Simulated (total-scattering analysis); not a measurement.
# Amorphous Ni: a peak for each shell of neighbours

Amorphous Ni at 300 K, in a periodic box of 600 atoms; classical molecular dynamics, ADP Ni potential (Mishin, Mehl and Papaconstantopoulos, Acta Mater. 53, 4029 (2005)). The density is 8.68 g/cm³. All curves are averages over 8.4 ps. How it was made: 600 atoms placed at random at 7.86 g/cm³, melted at 2330 K for 8 ps, cooled at 50 K/ps. So fast a quench leaves no time for crystals.

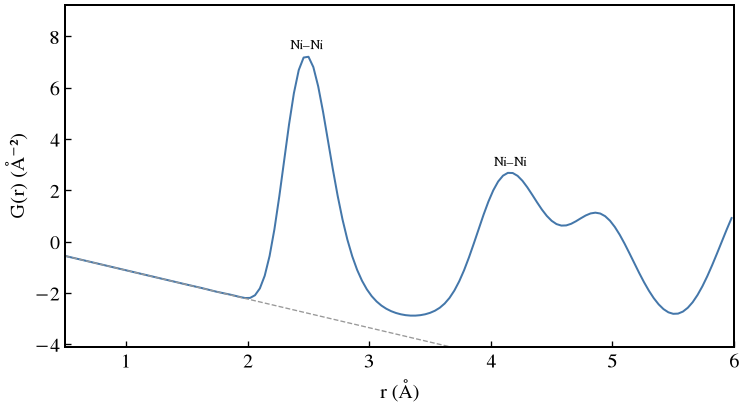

The first peak marks the nearest neighbours, whose g(r) is highest at 2.46 Å; up to the first minimum of g(r), at 3.28 Å, there are 13.1 of them. Further peaks are lower, because the order fades with distance. At small r no two atoms meet, and G(r) follows −4πρ₀r (dashed) with ρ₀ = 0.0891 atoms per Å³. Measured curves are checked by that slope. The curve includes the broadening of a measurement up to Q = 20 Å⁻¹ with a Lorch window.

Values given without a source come from calculations.

Cost of the run (LAMMPS, dynamics of 44894 steps in all, Ni, 600 atoms): 76 s of wall time on 1 thread of AMD EPYC 9R45 (Zen 5), shared host.
